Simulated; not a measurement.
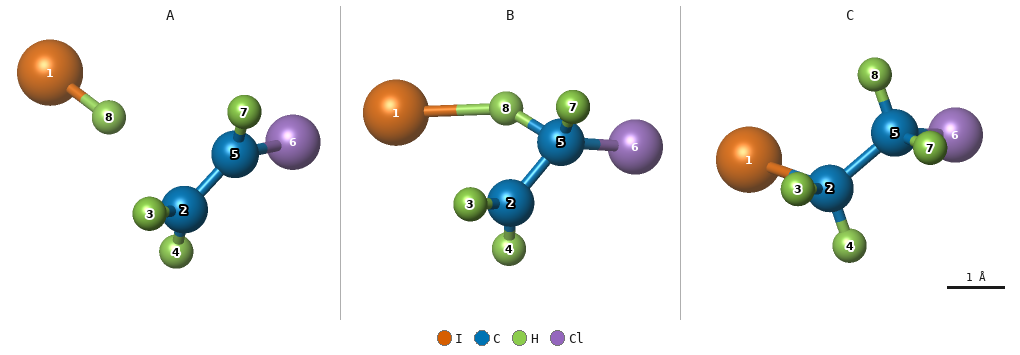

Three geometries of C$_{2}$H$_{4}$ClI: a saddle point and the two minima that it joins, in shuffled order. A ball-and-stick model, seen at a tilt. Sticks join atoms that are closer than about 1.2 times the sum of their covalent radii (a little more with hydrogen).

Stationary points at PBE0-D4/def2-TZVP, single-point energies with CCSD(T)/CBS, PBE-D4, PBE-QIDH, RPA@PBE, BHLYP-D4, CAM-B3LYP-D4 (def2-TZVPP where no basis is named). The energies are electronic, without zero-point or thermal terms, and both ends are the minima reached downhill from the saddle, with any fragments still in contact. CCSD(T)/CBS stands for a frozen-core estimate: MP2 correlation extrapolated from def2-TZVPP and def2-QZVPP, CCSD(T) minus MP2 from the smaller set. Elements past krypton carry the basis set's effective core potentials.

Which frame is the transition state, what reaction does it lead through, and what barrier is to be expected?

Frame B is the saddle point. Counted by bonded pieces, C holds C₂H₄ClI and A holds C₂H₃Cl + HI. From C over the saddle to A, a bond forms: I1–H8 (3.18 → 2.10 → 1.62 Å). Bonds break: I1–C2 (2.14 → 2.98 → 4.05 Å), C5–H8 (1.09 → 1.27 → 2.60 Å). The saddle has one imaginary mode, 1600i cm⁻¹. With CCSD(T)/CBS the barrier is 2.77 eV from C and 1.81 eV from A, and A lies 0.95 eV above C.

```csv
level,barrier from C (eV),barrier from A (eV),A less C (eV)
CCSD(T)/CBS,2.77,1.81,0.95
PBE-D4,2.27,1.39,0.88
PBE-QIDH,2.85,1.78,1.06
RPA@PBE,2.71,1.81,0.90
BHLYP-D4,2.78,1.85,0.93
CAM-B3LYP-D4,2.70,1.84,0.86
```

Against CCSD(T)/CBS, BHLYP-D4 comes closest on the barrier from C (+0.01 eV) and PBE-D4 misses most (−0.50 eV). The T1 diagnostic reaches 0.029, so the single-reference result is less sure there.

Cost: 18 of the runs behind this (inputs of 8 atoms) took 0.75 to 51 s of wall time each (median 1.9 s), on 4 threads of Intel Xeon 6975P-C. Among them: PBE-D4/def2-TZVPP (3 runs), 0.75 to 1.2 s each; CAM-B3LYP-D4/def2-TZVPP (3 runs), 1.3 to 1.5 s each; BHLYP-D4/def2-TZVPP (3 runs), 1.4 to 1.6 s each; PBE0-D4/def2-TZVP vibrational analysis (3 runs), 45 to 51 s each. Launch command: `dft run in.yaml --threads 4 --pin off --events-out ev --progress --plain --max-ram 9574MiB`. This isn't a like-for-like benchmark. The hosts were shared with other jobs. The program was a development build.
